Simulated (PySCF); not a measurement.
C5H5N (SMILES c1ccncc1)

```xyz
11

C     0.1235    0.9078    0.7945
C     1.1894    0.3865    0.0798
C     0.9610   -0.7074   -0.7424
N    -0.2265   -1.2861   -0.8845
C    -1.2404   -0.7764   -0.1935
C    -1.1200    0.3137    0.6561
H     0.2598    1.7616    1.4486
H     2.1812    0.8158    0.1547
H     1.7758   -1.1401   -1.3166
H    -2.2023   -1.2647   -0.3244
H    -1.9841    0.6849    1.1938
```

Geometry: PBE0-D3(BJ)/def2-TZVP.

The calculation used PySCF 2.14.0, PBE0/pcSseg-2, SCF density, gas phase, non-relativistic.

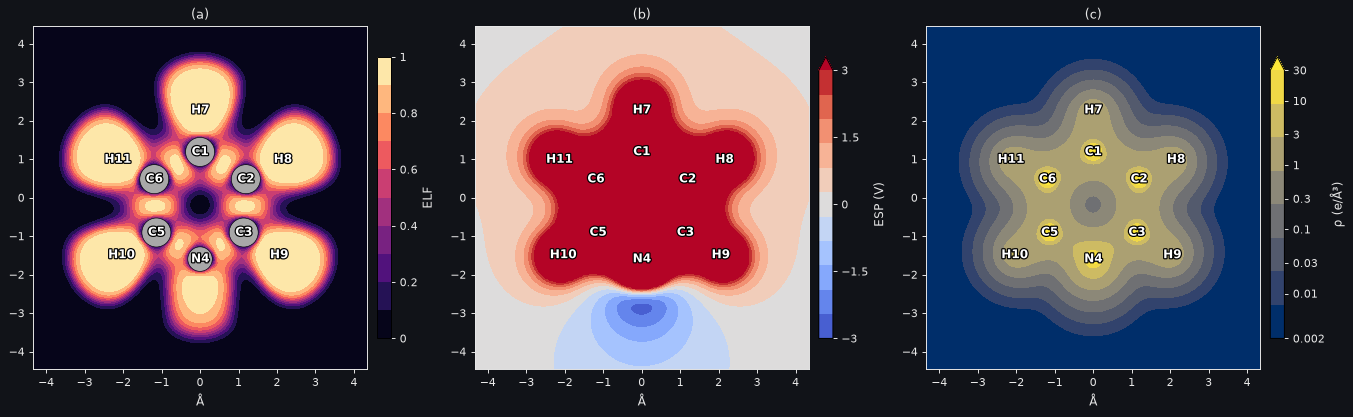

Figure 1. (a) electron localisation function; (b) molecular electrostatic potential; (c) total electron density on the molecular plane. Grey discs cover the atomic cores in the ELF map.

What does the map show?

The plane passes through C, N and H nuclei.
C–N (1.33 Å): the density is about 2.5 e/Å³ at the midpoint; the ELF peaks at about 0.90 between the atoms: localised, covalent bonding.
C–C (1.39 Å): ρ is about 2.2 e/Å³ halfway; the ELF peaks at about 0.95 between the atoms: localised, covalent bonding.
C–H (1.08 Å): ρ is about 2.1 e/Å³ halfway; the ELF climbs to about 1 towards the hydrogen, as it does in any bond to H; a covalent bond by its length.
The ELF also peaks beside N4, away from the bonds: lone-pair regions.
In this plane, outside the dense part of the molecule, the potential is most negative (−2.6 V) near N4.

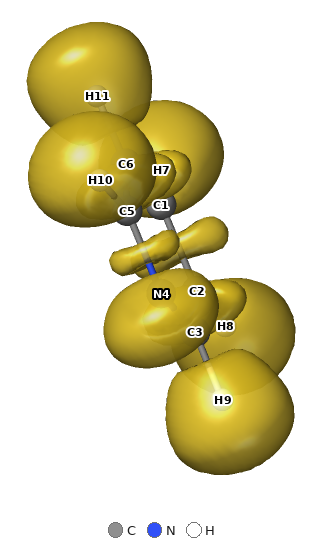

Figure 2. Isosurface of the ELF at 0.8 (yellow), seen at an oblique angle. Only the valence region is drawn (cores and ρ < 0.01 e/Å³ removed).

What do the ELF domains correspond to?

The ELF exceeds this value in four regions between bonded C–C atoms (shared pairs), two regions between bonded C–N atoms (shared pairs), five regions around hydrogen nuclei and one lobe on N, pointing away from the bonds (lone pairs).

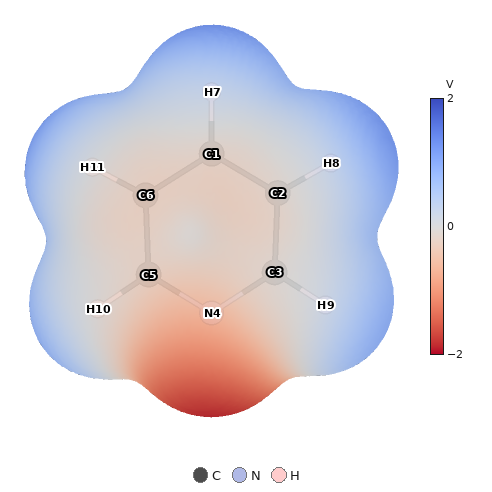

Figure 3. The molecular electrostatic potential painted on the density surface at 0.002 e/bohr³, seen at a tilt; the colour scale runs from red (negative) to blue (positive).

Which sites attract a positive test charge, and which a negative one?

A positive charge is drawn to the negative regions and a negative charge to the positive ones. The most negative region (about −1.8 V, or −42 kcal/mol for a unit charge) lies over N4, the most positive (about +1.3 V, or +30 kcal/mol for a unit charge) over H7, H8 and H11. N4 is a likely acceptor of a hydrogen bond.

How polar is the molecule by this calculation?

Its dipole moment is 2.26 D.

Cost: the PBE0/pcSseg-2 NMR shielding run behind this (11 atoms in its input) took 18 s (wall time) on 2 threads of Intel Xeon 6975P-C, with a peak memory of 1.9 GiB. The host was shared, so the time is rough.
